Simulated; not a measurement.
# NaRh: one candidate structure

Where does NaRh go from the start given, GeS type (Pnma, No. 62)?

Method: DFT PBE, scalar-relativistic, plane waves, PAW.

1 further run of the same task is left out (it didn't finish).

## 1. The starting structure

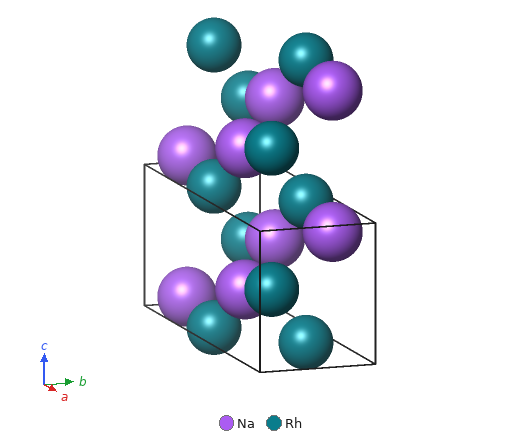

The starting structure, seen slightly off an axis (sodium purple, rhodium blue). 1×1×2 cells are drawn.

As a file:

```cif
data_structure
_symmetry_space_group_name_H-M 'Pnma'
_symmetry_Int_Tables_number 62
_cell_length_a 9.8968
_cell_length_b 3.4601
_cell_length_c 4.0763
_cell_angle_alpha 90.000
_cell_angle_beta 90.000
_cell_angle_gamma 90.000
_cell_volume 139.59
loop_
_atom_site_label
_atom_site_type_symbol
_atom_site_symmetry_multiplicity
_atom_site_Wyckoff_symbol
_atom_site_fract_x
_atom_site_fract_y
_atom_site_fract_z
_atom_site_occupancy
Na1 Na 4 c 0.12100 0.25000 0.10600 1
Rh1 Rh 4 c 0.85200 0.25000 0.50300 1
```

## 2. A first look at the start

input.yaml

```yaml
crystal:
  lattice:
    - [9.8968038974, 0.0, 0.0]
    - [0.0, 3.4600894852, 0.0]
    - [0.0, 0.0, 4.0762698045]
  atoms:
    - { symbol: Na, position: [0.121, 0.25, 0.106] }
    - { symbol: Na, position: [0.879, 0.75, 0.894] }
    - { symbol: Na, position: [0.379, 0.75, 0.606] }
    - { symbol: Na, position: [0.621, 0.25, 0.394] }
    - { symbol: Rh, position: [0.852, 0.25, 0.503] }
    - { symbol: Rh, position: [0.148, 0.75, 0.497] }
    - { symbol: Rh, position: [0.648, 0.75, 0.003] }
    - { symbol: Rh, position: [0.352, 0.25, 0.997] }
basis:
  ecutwfc: 420
kpoints:
  mp_grid: { grid: [2, 6, 4] }
hamiltonian:
  xc: pbe
scf:
  occupations: { method: gaussian, width: 0.1 }
  lower_state_search: "off"
output:
  forces: true
  stress: true
  eigenvalues: true
```

Launch:

```sh
> dft run input.yaml --threads 1 --pin off --max-ram 2560MiB --backend cpu --events-out ev --progress --plain --runs-dir out
```

Standard output (excerpt; [...] marks lines left out):

```text
Warning: RAYON_NUM_THREADS=1 ignored (pool sized by the plan → 1); use --threads N
[...]
Pseudopotentials: kind: paw
Pseudopotential: Na, paw, valence charge 9, recommended cutoff 420 eV (normal), Na.paw
Pseudopotential: Rh, paw, valence charge 17, recommended cutoff 420 eV (normal), Rh.paw
Functional definition: PBE
[...]
Crystal: 8 atoms, lattice volume = 139.587 Å³
Basis set: ecut = 420 eV, 2711 PW (Γ), exchange–correlation on 144×48×60 points (8 copies of the dense FFT grid, shifted against one another)
Bands: 63, of which v1, the nominal top of the filled ones, is band 52 counted from 1 (51 counted from 0)
Symmetry: 8 space group operations
Space group: Pnma (ITA 62), of the structure as read, at distance tolerance 5.2e-5 Å
k-points: 24 of 48
[...]
SCF iter   1: F=—  HF=-31545.689093 eV  |F-HF|=—  |Δ(HF+E_count)|=         —  Δρ=7.51e-3  dr2=6.85e-2  ethr=1.77e-3  ⟨swp⟩=5.6  Hψ=4707  notcnv=0  defer=24
[...]
SCF iter   9: F=-31545.681070 eV  HF=-31545.681070 eV  |F-HF|=8.62e-10  |Δ(HF+E_count)|=   5.79e-8  Δρ=5.83e-6  dr2=2.40e-8  ethr=9.62e-11  ⟨swp⟩=8.9  Hψ=5656  notcnv=0
[...]
SCF converged after 9 iterations
Free energy (F): -31545.681070 eV
[...]
E sigma→0 (E₀):  -31545.636063 eV
Entropy (-TS):   -0.090014 eV (-11.252 meV/atom)
Fermi energy:    10.167365 eV
[...]
--- Forces (eV/Å), atoms counted from 1 ---
  atom   1  Na    -2.37482681     0.00000000    -2.13086523
  atom   2  Na     2.37482681     0.00000000     2.13086523
  atom   3  Na     2.37482681     0.00000000    -2.13086523
  atom   4  Na    -2.37482681     0.00000000     2.13086523
  atom   5  Rh     1.55540178     0.00000000    -2.15415679
  atom   6  Rh    -1.55540178     0.00000000     2.15415679
  atom   7  Rh    -1.55540178     0.00000000    -2.15415679
  atom   8  Rh     1.55540178     0.00000000     2.15415679
[...]
--- Stress (GPa, compression-positive) ---
       10.752771       0.000000       0.000000
        0.000000       9.134767       0.000000
        0.000000       0.000000      11.687406
  P = ⅓ Tr σ = 10.5250 GPa (105.250 kbar)
--- Band table (eV; the first three rows and the last of 24) ---
[...]
```

Run time: 12 s. Hardware: 1 thread of Intel Xeon Platinum 8488C (Sapphire Rapids), shared host; peak memory 0.5 GiB.

Read-out: pressure 10.5 GPa, largest force 3.19 eV/Å, gap on this mesh none (metal). With stress or forces this large, a rough relaxation on a coarse mesh goes ahead of the careful one.

## 3. A loose first relaxation

input.yaml, as its differences from that of step 2:

```diff
@@ -27 +27,6 @@
   eigenvalues: true
+relax:
+  adjacent_minimum: "off"
+  f_tol: 0.04
+  max_steps: 70
+  cell: { stress_tol: 0.4 }
```

Launch:

```sh
> dft run input.yaml --threads 1 --pin off --max-ram 2560MiB --backend cpu --events-out ev --progress --plain --runs-dir out
```

Standard output:

```text
Warning: RAYON_NUM_THREADS=1 ignored (pool sized by the plan → 1); use --threads N
Engine: dft, x86_64-unknown-linux-gnu
[... 4 set-up lines as earlier in the session ...]
  parameter kappa = 0.804
  parameter beta = 0.06672455060314922
  exchange = pbe_x(kappa = kappa, mu = beta*pi^2/3)
  correlation = pbe_c(beta = beta)
Crystal: 8 atoms, lattice volume = 139.587 Å³
Basis set: ecut = 420 eV, 2711 PW (Γ), exchange–correlation on 144×48×60 points (8 copies of the dense FFT grid, shifted against one another)
Bands: 63, of which v1, the nominal top of the filled ones, is band 52 counted from 1 (51 counted from 0)
[... 2 set-up lines as earlier in the session ...]
k-points: 24 of 48
Non-local potential: Na, projectors of the file, l = 0: 3, l = 1: 2, l = 2: 1
Non-local potential: Rh, projectors of the file, l = 0: 3, l = 1: 2, l = 2: 2, l = 3: 1
PAW form: soft (Blöchl's): semilocal exchange-correlation on the pseudo side does not see the compensation charge
PAW one-centre angular grid: Na, 110 points (default); XC on 64 Gauss nodes
PAW one-centre angular grid: Rh, 590 points (default); XC on 64 Gauss nodes
Initial density: superposition of atomic densities (neutral atoms: chi_scale 0, normalization atom), corrected by the library's trained network
Initial wavefunctions: pseudopotential atomic-orbital guess
Functional: x = pbe(κ = 0.804, μ = 0.2195149727645171), c = pbe(β = 0.06672455060314922)
SCF iter   1: F=—  HF=-31545.689094 eV  |F-HF|=—  |Δ(HF+E_count)|=         —  Δρ=7.51e-3  dr2=6.85e-2  ethr=1.77e-3  ⟨swp⟩=5.6  Hψ=4707  notcnv=0  defer=24
preconditioner: auto → Kerker (q_TF=auto, 2.598 Å⁻¹)  [metal: Δε(μ)=0.019 eV  Ē_g=13.369 eV  σ=0.100 eV  W_gap=0.11  n_scr=44 (ndim 8)  ℏωp=25.1 eV  f_vac=0.000  D(μ)=18.06/eV (n_scr^D=272)]
SCF iter   2: F=—  HF=-31545.686432 eV  |F-HF|=—  |Δ(HF+E_count)|=   2.66e-3  Δρ=3.85e-3  dr2=2.73e-2  ethr=6.58e-5  ⟨swp⟩=1.7  Hψ=1945  notcnv=0  defer=27
SCF iter   3: F=—  HF=-31545.681339 eV  |F-HF|=—  |Δ(HF+E_count)|=   5.09e-3  Δρ=9.55e-4  dr2=2.04e-3  ethr=2.62e-5  ⟨swp⟩=2.0  Hψ=1868  notcnv=0  defer=27
SCF iter   4: F=—  HF=-31545.681078 eV  |F-HF|=—  |Δ(HF+E_count)|=   2.61e-4  Δρ=3.29e-4  dr2=3.21e-4  ethr=1.96e-6  ⟨swp⟩=1.8  Hψ=1573  notcnv=0  defer=27
SCF iter   5: F=—  HF=-31545.681044 eV  |F-HF|=—  |Δ(HF+E_count)|=   3.44e-5  Δρ=1.53e-4  dr2=4.46e-5  ethr=3.08e-7  ⟨swp⟩=2.4  Hψ=2011  notcnv=0  defer=27
SCF iter   6: F=—  HF=-31545.681070 eV  |F-HF|=—  |Δ(HF+E_count)|=   2.65e-5  Δρ=5.42e-5  dr2=6.19e-6  ethr=4.29e-8  ⟨swp⟩=2.3  Hψ=2157  notcnv=0  defer=27
SCF iter   7: F=—  HF=-31545.681070 eV  |F-HF|=—  |Δ(HF+E_count)|=   1.15e-7  Δρ=3.17e-5  dr2=1.60e-6  ethr=5.95e-9  ⟨swp⟩=2.5  Hψ=2396  notcnv=0  defer=27
SCF iter   8: F=—  HF=-31545.681070 eV  |F-HF|=—  |Δ(HF+E_count)|=   1.80e-7  Δρ=1.43e-5  dr2=1.80e-7  ethr=1.54e-9  ⟨swp⟩=2.0  Hψ=2504  notcnv=0  defer=27
SCF iter   9: F=-31545.681070 eV  HF=-31545.681070 eV  |F-HF|=8.44e-10  |Δ(HF+E_count)|=   5.79e-8  Δρ=5.83e-6  dr2=2.40e-8  ethr=9.62e-11  ⟨swp⟩=8.8  Hψ=5642  notcnv=0
SCF 1 converged in 9 iterations: F = -31545.681070 eV  dr2 = 2.40e-8
relax step   1: F+E_penalty+E_count = -31545.68107003 eV  Δ(F+E_penalty+E_count) = +0.000e0 eV  max|allowed force component| = 2.375e0 eV/Å  Δτ_max = 0.0000 Å  P = +10.525 GPa  Ω = 139.587 Å³  (9 SCF iters, dr2 threshold 1.00e-7 eV, accepted)
[... from here on, the SCF cycles and remarks between the steps are left out ...]
relax step   2: F+E_penalty+E_count = -31548.17654513 eV  Δ(F+E_penalty+E_count) = -2.495e0 eV  max|allowed force component| = 1.344e0 eV/Å  Δτ_max = 0.1915 Å  P = +9.248 GPa  Ω = 129.407 Å³  energy of the carried Pulay correction = +2.576e-3 eV  (9 SCF iters, dr2 threshold 8.00e-7 eV, accepted)
relax step   3: F+E_penalty+E_count = -31549.93841467 eV  Δ(F+E_penalty+E_count) = -1.762e0 eV  max|allowed force component| = 1.009e0 eV/Å  Δτ_max = 0.1644 Å  P = +7.492 GPa  Ω = 129.858 Å³  energy of the carried Pulay correction = +2.458e-3 eV  (9 SCF iters, dr2 threshold 8.00e-7 eV, accepted)
relax step   4: F+E_penalty+E_count = -31551.17684444 eV  Δ(F+E_penalty+E_count) = -1.238e0 eV  max|allowed force component| = 5.866e-1 eV/Å  Δτ_max = 0.1181 Å  P = +6.416 GPa  Ω = 134.269 Å³  energy of the carried Pulay correction = +1.322e-3 eV  (7 SCF iters, dr2 threshold 8.00e-7 eV, accepted)
relax step   5: F+E_penalty+E_count = -31552.05968546 eV  Δ(F+E_penalty+E_count) = -8.828e-1 eV  max|allowed force component| = 4.789e-1 eV/Å  Δτ_max = 0.0736 Å  P = +3.403 GPa  Ω = 142.428 Å³  energy of the carried Pulay correction = -6.857e-4 eV  (8 SCF iters, dr2 threshold 8.00e-7 eV, accepted)
relax step   6: F+E_penalty+E_count = -31552.71019827 eV  Δ(F+E_penalty+E_count) = -6.505e-1 eV  max|allowed force component| = 3.448e-1 eV/Å  Δτ_max = 0.0754 Å  P = +0.160 GPa  Ω = 149.510 Å³  energy of the carried Pulay correction = -2.336e-3 eV  (8 SCF iters, dr2 threshold 8.00e-7 eV, accepted)
relax step   7: F+E_penalty+E_count = -31553.13983503 eV  Δ(F+E_penalty+E_count) = -4.296e-1 eV  max|allowed force component| = 2.811e-1 eV/Å  Δτ_max = 0.0633 Å  P = +0.307 GPa  Ω = 148.727 Å³  energy of the carried Pulay correction = -2.158e-3 eV  (9 SCF iters, dr2 threshold 8.00e-7 eV, accepted)
relax step   8: F+E_penalty+E_count = -31553.24664480 eV  Δ(F+E_penalty+E_count) = -1.068e-1 eV  max|allowed force component| = 4.259e-1 eV/Å  Δτ_max = 0.0914 Å  P = -0.892 GPa  Ω = 149.928 Å³  energy of the carried Pulay correction = -2.431e-3 eV  (9 SCF iters, dr2 threshold 8.00e-7 eV, accepted)
relax step   9: F+E_penalty+E_count = -31553.24013791 eV  Δ(F+E_penalty+E_count) = +6.507e-3 eV  max|allowed force component| = 1.297e-1 eV/Å  Δτ_max = 0.1022 Å  P = +1.296 GPa  Ω = 149.818 Å³  energy of the carried Pulay correction = -2.406e-3 eV  (7 SCF iters, dr2 threshold 8.00e-7 eV, rejected (line search))
relax step  10: F+E_penalty+E_count = -31553.28587446 eV  Δ(F+E_penalty+E_count) = -3.923e-2 eV  max|allowed force component| = 4.112e-1 eV/Å  Δτ_max = 0.0541 Å  P = +0.971 GPa  Ω = 150.600 Å³  energy of the carried Pulay correction = -2.583e-3 eV  (10 SCF iters, accepted)
relax step  11: F+E_penalty+E_count = -31553.29536863 eV  Δ(F+E_penalty+E_count) = -9.494e-3 eV  max|allowed force component| = 9.092e-2 eV/Å  Δτ_max = 0.0986 Å  P = -0.605 GPa  Ω = 151.148 Å³  energy of the carried Pulay correction = -2.707e-3 eV  (9 SCF iters, dr2 threshold 8.00e-7 eV, accepted)
relax step  12: F+E_penalty+E_count = -31553.30447056 eV  Δ(F+E_penalty+E_count) = -9.102e-3 eV  max|allowed force component| = 5.622e-2 eV/Å  Δτ_max = 0.0826 Å  P = +0.128 GPa  Ω = 151.030 Å³  energy of the carried Pulay correction = -2.680e-3 eV  (8 SCF iters, dr2 threshold 8.00e-7 eV, accepted)
relax step  13: F+E_penalty+E_count = -31553.30665351 eV  Δ(F+E_penalty+E_count) = -2.183e-3 eV  max|allowed force component| = 3.099e-3 eV/Å  Δτ_max = 0.0274 Å  P = +0.054 GPa  Ω = 150.618 Å³  energy of the carried Pulay correction = -2.587e-3 eV  (8 SCF iters, dr2 threshold 1.98e-7 eV, accepted)
relax step  14: F+E_penalty+E_count = -31553.52461004 eV  Δ(F+E_penalty+E_count) = -2.180e-1 eV  max|allowed force component| = 3.237e-3 eV/Å  Δτ_max = 0.0000 Å  P = +2.329 GPa  Ω = 150.618 Å³  stress off target by 5.48e0 GPa  SCF on the basis re-selected at this cell (its energy is not comparable with the rows above)  (8 SCF iters)
relax step  15: F+E_penalty+E_count = -31553.63902803 eV  Δ(F+E_penalty+E_count) = -1.144e-1 eV  max|allowed force component| = 1.223e-1 eV/Å  Δτ_max = 0.0387 Å  P = +0.429 GPa  Ω = 155.753 Å³  energy of the carried Pulay correction = -1.263e-3 eV  (8 SCF iters, dr2 threshold 8.00e-7 eV, accepted)
relax step  16: F+E_penalty+E_count = -31553.67035845 eV  Δ(F+E_penalty+E_count) = -3.133e-2 eV  max|allowed force component| = 5.980e-2 eV/Å  Δτ_max = 0.0471 Å  P = +0.233 GPa  Ω = 157.651 Å³  energy of the carried Pulay correction = -1.581e-3 eV  (8 SCF iters, dr2 threshold 8.00e-7 eV, accepted)
relax step  17: F+E_penalty+E_count = -31553.67034468 eV  Δ(F+E_penalty+E_count) = +1.376e-5 eV  max|allowed force component| = 3.655e-2 eV/Å  Δτ_max = 0.0096 Å  P = -0.151 GPa  Ω = 158.366 Å³  energy of the carried Pulay correction = -1.898e-3 eV  (7 SCF iters, dr2 threshold 2.23e-7 eV, accepted)
relax step  18: F+E_penalty+E_count = -31553.67261645 eV  Δ(F+E_penalty+E_count) = -2.272e-3 eV  max|allowed force component| = 3.700e-2 eV/Å  Δτ_max = 0.0000 Å  P = -0.158 GPa  Ω = 158.366 Å³  stress off target by 2.23e-1 GPa  SCF on the basis re-selected at this cell (its energy is not comparable with the rows above)  (7 SCF iters)
basis re-selected at this cell: Δ(F+E_penalty+E_count) = -2.272e-3 eV, ΔP = -0.007 GPa vs the last step (what re-selecting the basis moved, of the pressure what is left beyond the Pulay correction that the steps carried, after the strain that the cell walked since its last selection, with what the two solves' SCF thresholds leave and, on support functions, any second-order correction that the steps lacked; it is no measure of the basis error at this ecutwfc). This SCF's stress stands 2.23e-1 GPa from its target on what of the cell is left free (relax.cell.stress_tol is 4.00e-1 GPa) and its largest allowed force component is 3.70e-2 eV/Å (relax.f_tol is 4.00e-2 eV/Å): within both
SCF converged after 7 iterations
Free energy (F): -31553.672616 eV
Harris-Foulkes:  -31553.672616 eV  (|F-HF|=5.60e-10)
Internal energy: -31553.618992 eV  (E = F + TS)
E sigma→0 (E₀):  -31553.645804 eV
Entropy (-TS):   -0.053624 eV (-6.703 meV/atom)
Fermi energy:    8.906304 eV
--- Per-component energies (eV) ---
  E_band       = -1835.084602
  E_kinetic    = 2775.947269
  E_local      = -15142.575363  (includes V_loc(G=0)·N_el)
  E_nonlocal   = 1893.711781
  E_hartree    = 5598.464263
  E_xc         = -1038.264077
  E_vxc        = -1307.087945  (∫ρ·V_xc dr)
  E_paw        = -15405.535187  (= ΣΔE_a)
  E_vpaw       = -1252.014559  (= ΣTr[D̂ρ^β])
  E_aug_tail   = 0.003415  (compensation charges beyond the density's cutoff)
  E_ewald      = -10235.371094
  E_smearing   = -0.053624  (= −TS)
  E_closure    = -0.000000  (closes the sum)
  Σ components = -31553.672616   (vs F -31553.672616, Δ=0.00e0)
--- Forces (eV/Å), atoms counted from 1 ---
  atom   1  Na     0.00027862     0.00000000     0.00342744
  atom   2  Na    -0.00027862     0.00000000    -0.00342744
  atom   3  Na    -0.00027862     0.00000000     0.00342744
  atom   4  Na     0.00027862     0.00000000    -0.00342744
  atom   5  Rh     0.03700046     0.00000000     0.00767026
  atom   6  Rh    -0.03700046     0.00000000    -0.00767026
  atom   7  Rh    -0.03700046     0.00000000     0.00767026
  atom   8  Rh     0.03700046     0.00000000    -0.00767026
  max |Σ_I F_I| component: 8.67e-19 eV/Å
--- Stress (GPa, compression-positive) ---
       -0.223398       0.000000       0.000000
        0.000000      -0.176300       0.000000
        0.000000       0.000000      -0.073643
  P = ⅓ Tr σ = -0.1578 GPa (-1.578 kbar)
--- Band table (eV; the first three rows and the last of 24) ---
  k-point 0: bands = ["-68.7866", "-68.7865", "-68.6891", "-68.6891", "-42.6651", "-42.6641", "-42.6631", "-42.6621", "-37.0490", "-37.0486", "-36.7685", "-36.7685", "-36.5830", "-36.5830", "-36.5092", "-36.5090", "-36.3723", "-36.3721", "-36.2836", "-36.2835", "-14.6149", "-14.6051", "-14.5783", "-14.5668", "-14.5511", "-14.5467", "-14.5373", "-14.5331", "-14.5022", "-14.5005", "-14.4989", "-14.4971", "4.1280", "4.6818", "4.7002", "4.8015", "6.1813", "6.1861", "6.2206", "6.2644", "6.6423", "7.0915", "7.1024", "7.2736", "7.4200", "7.9476", "8.0396", "8.3824", "8.5163", "8.5840", "8.5915", "9.2297", "9.2377", "9.9662", "9.9966", "10.0211", "10.1892", "10.8231", "11.5990", "12.3244", "12.8645", "13.1244", "14.3035"]
[... 3 lines left out ...]
--- Relaxed structure (16 steps of the walk, 15 accepted, 2 SCFs on fresh bases) ---
  F+E_penalty+E_count = -31553.67261645 eV   max|allowed force component| = 3.700e-2 eV/Å   (the final SCF, on the basis selected at the relaxed cell)
  cell:  # Å, volume = 158.3661 Å³
    - [10.927069379269096, 0.0, 0.0]
    - [0.0, 2.749523735982837, 0.0]
    - [0.0, 0.0, 5.271096237223115]
  atoms:
    - { symbol: Na, position: [0.1400770113177826, 0.25, 0.0715687163346955] }
    - { symbol: Na, position: [0.8599229886822175, 0.75, 0.9284312836653045] }
    - { symbol: Na, position: [0.35992298868221745, 0.75, 0.5715687163346954] }
    - { symbol: Na, position: [0.6400770113177827, 0.25, 0.4284312836653045] }
    - { symbol: Rh, position: [0.9104671640556785, 0.25, 0.43424673395235] }
    - { symbol: Rh, position: [0.08953283594432192, 0.75, 0.56575326604765] }
    - { symbol: Rh, position: [0.5895328359443219, 0.75, -0.06575326604765008] }
    - { symbol: Rh, position: [0.4104671640556781, 0.25, 1.0657532660476507] }
```

Wall time 3.4 min (1 thread of Intel Xeon Platinum 8488C (Sapphire Rapids), shared host); peak memory 0.53 GiB.

The steps of the relaxation:

| step | E - E(step 1) (eV/cell) | largest force component (eV/Å) | pressure (GPa) | volume (Å³) |
| --- | --- | --- | --- | --- |
| 1 | 0.0000 | 2.3748 | 10.52 | 139.59 |
| 2 | -2.4955 | 1.3444 | 9.25 | 129.41 |
| 3 | -4.2573 | 1.0090 | 7.49 | 129.86 |
| 4 | -5.4958 | 0.5866 | 6.42 | 134.27 |
| 5 | -6.3786 | 0.4789 | 3.40 | 142.43 |
| 6 | -7.0291 | 0.3448 | 0.16 | 149.51 |
| 7 | -7.4588 | 0.2811 | 0.31 | 148.73 |
| 8 | -7.5656 | 0.4259 | -0.89 | 149.93 |
| 9 | -7.5591 | 0.1297 | 1.30 | 149.82 |
| 10 | -7.6048 | 0.4112 | 0.97 | 150.60 |
| 11 | -7.6143 | 0.0909 | -0.61 | 151.15 |
| 12 | -7.6234 | 0.0562 | 0.13 | 151.03 |
| 13 | -7.6256 | 0.0031 | 0.05 | 150.62 |
| 14 | -7.8435 | 0.0032 | 2.33 | 150.62 |
| 15 | -7.9580 | 0.1223 | 0.43 | 155.75 |
| 16 | -7.9893 | 0.0598 | 0.23 | 157.65 |
| 17 | -7.9893 | 0.0365 | -0.15 | 158.37 |
| 18 | -7.9915 | 0.0370 | -0.16 | 158.37 |

Step 1 is the start. Steps 14, 18 each repeat the geometry before them on a plane-wave basis chosen anew, so the energy can jump there without any move. Step 9 was tried and not accepted.

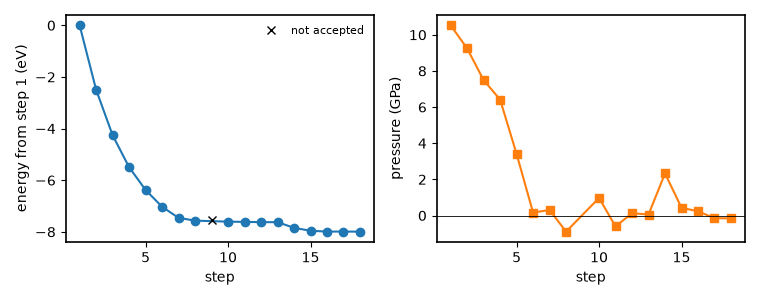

Energy and pressure along the relaxation.

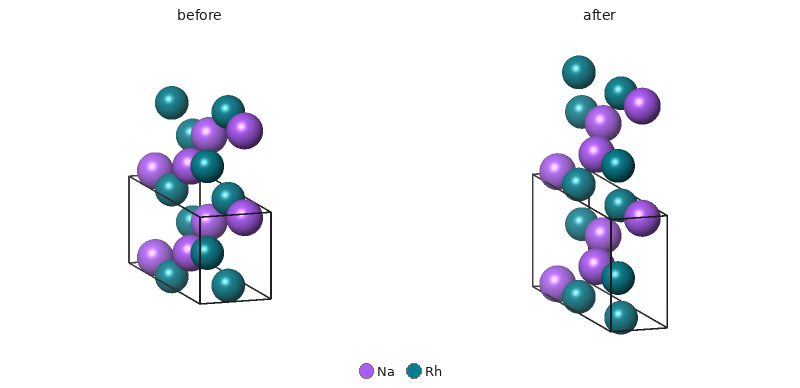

The structure before (left) and after (right) the relaxation, drawn at the same scale.

|  | before | after | change |
| --- | --- | --- | --- |
| a (Å) | 9.897 | 10.927 | +10.4 % |
| b (Å) | 3.460 | 2.750 | -20.5 % |
| c (Å) | 4.076 | 5.271 | +29.3 % |
| volume (Å³/atom) | 17.45 | 19.80 | +13.5 % |
| shortest distance (Å) | 2.329 | 2.490 | +6.9 % |
| space group (0.01 Å) | Pnma | Pnma | same |

The run keeps the 8 symmetry operations of the start, so it could not have lowered the symmetry.

(Part 1 of 2 ends here.)
